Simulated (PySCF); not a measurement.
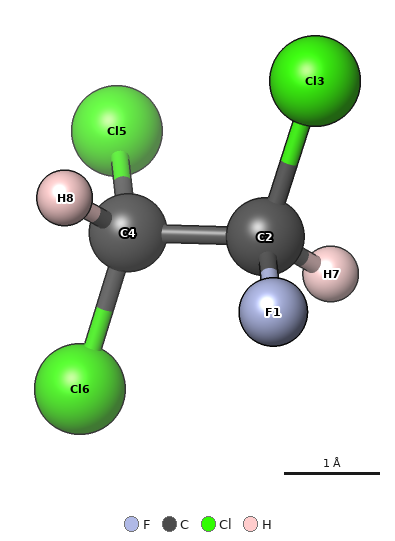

Figure 1. The structure (ball-and-stick view, seen at a tilt; atoms are numbered from 1 in the order of the input). Bond lengths as drawn: C–C 1.52 Å, C–Cl 1.77 to 1.78 Å, C–F 1.35 Å and C–H 1.09 to 1.10 Å.

## Spin–spin coupling calculation, with input and output: C2H2Cl3F

System: C2H2Cl3F (1-fluoro-1,2,2-trichloroethane).
Method: B97-D/def2-SVP indirect spin-spin coupling, non-relativistic, IEF-PCM water (PySCF 2.14.0).

The geometry comes from this level: GFN2-xTB. It belongs to a series of runs on one base structure; here: solvent water; B97-D/def2-SVP. Figures and captions count atoms from 1; the log counts them from 0 in places.

## Input file
```
{"job": {"kind": "j", "xc": "B97-D", "basis": "def2-SVP", "solvent": "water"}, "charge": 0, "multiplicity": 1}
F     -1.145460    -1.283853    -0.530658
C     -0.758191    -0.133078     0.068099
Cl    -1.624790     1.214188    -0.707994
C      0.744092     0.053473    -0.108046
Cl     1.241933     1.578768     0.635547
Cl     1.589499    -1.307286     0.662348
H     -1.054182    -0.183366     1.122372
H      1.016155     0.070566    -1.166233
```

The first line tells a small driver script what to run in PySCF; the rest is the geometry in Å.

Launch command:
```bash
OMP_NUM_THREADS=1 python <driver script> task.json out
```

## Log
```
coarse grid: 9376 points
cycle   1  E = -1557.0331353329  dE =  6.029e-01  |g| = 6.729e-01  |ddm| = 3.034e+00
cycle   2  E = -1556.7655226759  dE =  2.676e-01  |g| = 1.352e+00  |ddm| = 1.854e+00
cycle   3  E = -1557.1202766155  dE = -3.548e-01  |g| = 9.808e-02  |ddm| = 1.274e+00
cycle   4  E = -1557.1224511135  dE = -2.174e-03  |g| = 3.080e-02  |ddm| = 1.483e-01
cycle   5  E = -1557.1226257867  dE = -1.747e-04  |g| = 1.658e-02  |ddm| = 4.334e-02
cycle   6  E = -1557.1226894060  dE = -6.362e-05  |g| = 2.157e-03  |ddm| = 1.685e-02
cycle   7  E = -1557.1226904859  dE = -1.080e-06  |g| = 7.863e-04  |ddm| = 2.937e-03
final grid: 80008 points
cycle   8  E = -1557.2423174309  dE =  4.152e-05  |g| = 2.306e-02  |ddm| = 4.064e-02
cycle   9  E = -1557.2420208836  dE =  2.965e-04  |g| = 4.345e-02  |ddm| = 5.894e-02
cycle  10  E = -1557.2424245167  dE = -4.036e-04  |g| = 3.280e-03  |ddm| = 3.970e-02
cycle  11  E = -1557.2424271890  dE = -2.672e-06  |g| = 5.131e-04  |ddm| = 3.845e-03
cycle  12  E = -1557.2424272446  dE = -5.559e-08  |g| = 8.902e-05  |ddm| = 5.384e-04
cycle  13  E = -1557.2424272465  dE = -1.900e-09  |g| = 1.863e-05  |ddm| = 1.017e-04
cycle  14  E = -1557.2424272465  dE = -8.004e-11  |g| = 5.663e-06  |ddm| = 3.128e-05
```

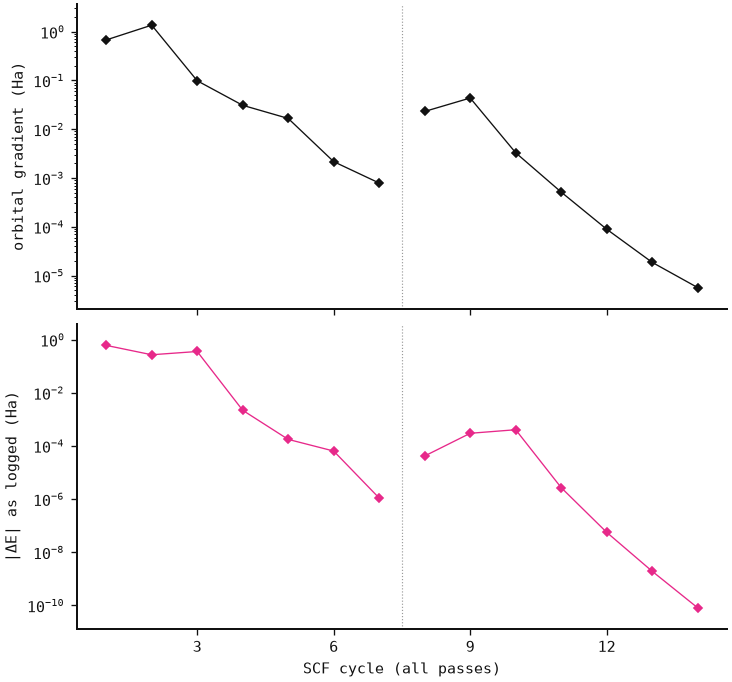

Figure 2. Convergence of the self-consistent field: orbital gradient and size of the energy change against the SCF cycle. The dotted line marks the change from a coarse to the final integration grid. The first 7 cycles use a coarse grid, the final grid takes over at cycle 8, and the field converges after 14 cycles in all.

```
converged SCF energy = -1557.2424272465

Indirect spin-spin couplings (Hz)
  i      j    bonds     total        FC       PSO       DSO        SD
  0 F    1 C    1   -385.458  -386.513    -8.861     1.182     8.734
  0 F    3 C    2     59.397    62.711    -3.451     0.264    -0.128
  0 F    6 H    2     53.658    53.930     2.807    -0.348    -2.731
  0 F    7 H    3      7.367     6.744     0.413     0.503    -0.293
  1 C    3 C    1    111.096   110.694    -0.970     0.408     0.964
  1 C    6 H    1    234.758   233.262    -0.703     1.548     0.651
  1 C    7 H    2     -7.690    -8.008    -0.044     0.289     0.073
  3 C    6 H    2     -4.004    -4.321    -0.016     0.247     0.087
  3 C    7 H    1    222.734   221.077    -0.540     1.455     0.742
  6 H    7 H    3      5.009     5.524     1.778    -2.328     0.034
```

## Key numbers

```csv
quantity,value
outcome,converged
total energy,−1557.242427 hartree
HOMO,−7.17 eV
LUMO,−0.82 eV
dipole moment,0.18 D
hardware,"1 CPU thread, shared host"
wall time,8.6 s
peak memory,0.46 GiB
```

Settings chosen away from the usual ones: solvent water; B97-D/def2-SVP.

Hardware used: one thread of Arm Neoverse V2. The machine was shared with other jobs.
